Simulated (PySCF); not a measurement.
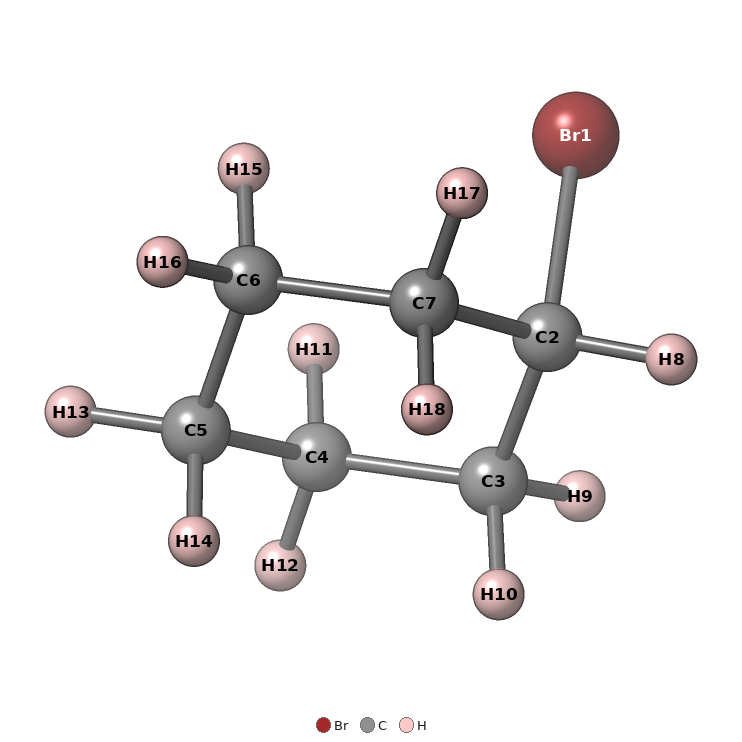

Distant atoms are faded towards the background colour. The computed structure is the end point of a GFN2-xTB optimisation. No frequency run is at hand to confirm it as a minimum.

Q: How is the 6-membered ring C2–C3–C4–C5–C6–C7 puckered?

A: It is a chair (Cremer–Pople θ = 4°, folded into 0 to 90°). The Cremer–Pople amplitude Q is 0.57 Å.

Q: Give the torsion angles round the ring, beginning with the bond from its second to its third atom.

A: −56°, 58°, −58°, 56°, −53°, 53°.

Q: Are the substituents other than hydrogen axial or equatorial?

A: Br1 on C2 is axial.

Cost: the TDDFT wB97X-D/def2-SVPD run behind this (18 atoms in its input) took 72 s (wall time) on one thread (processor not recorded).
